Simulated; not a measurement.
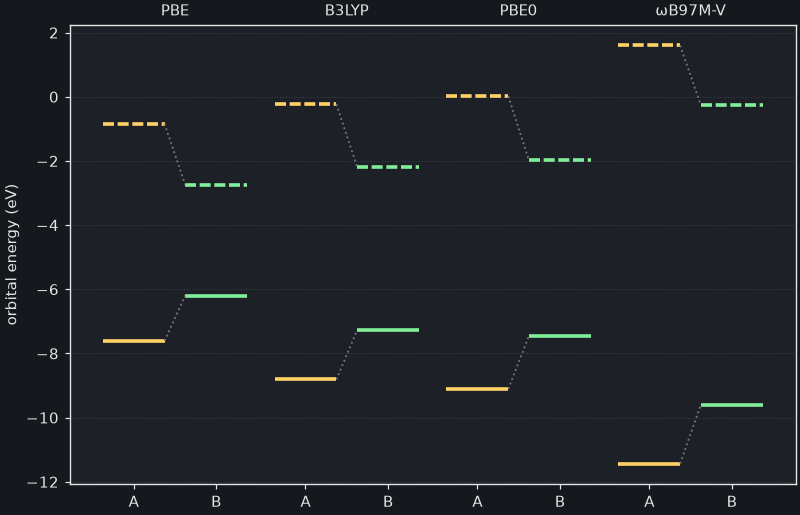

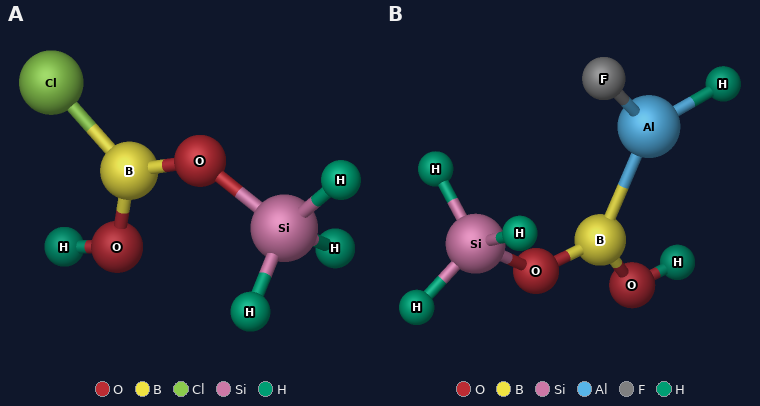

One change: A, BSiH₄O₂Cl (SMILES OB(Cl)O[SiH3]), becomes B, AlBSiH₅O₂F (SMILES O[B](O[SiH3])[AlH][F]). Cl on B is replaced by AlHF (bound through Al). HOMO (solid) and LUMO (dashed) computed in def2-TZVPP at PBE0-D4/def2-TZVP geometries, both minima by their frequencies, gas phase. Empty levels above zero depend strongly on the basis.

What does the change do to HOMO and LUMO?

Answer. PBE: the HOMO rises by 1.41 eV, the LUMO falls by 1.90 eV, and the separation goes from 6.77 to 3.46 eV. B3LYP: the HOMO rises by 1.53 eV, the LUMO falls by 1.95 eV, and the separation goes from 8.58 to 5.10 eV. PBE0: the HOMO rises by 1.65 eV, the LUMO falls by 2.00 eV, and the separation goes from 9.12 to 5.48 eV. ωB97M-V: the HOMO rises by 1.82 eV, the LUMO falls by 1.86 eV, and the separation goes from 13.03 to 9.35 eV.

Do the functionals agree on the effect?

Answer. They agree on the direction for both levels; the HOMO shift lies between 1.41 and 1.82 eV and the LUMO shift between −2.00 and −1.86 eV, while the separations themselves differ by up to 6.3 eV between functionals.

Caveats: one conformer of each flexible molecule.
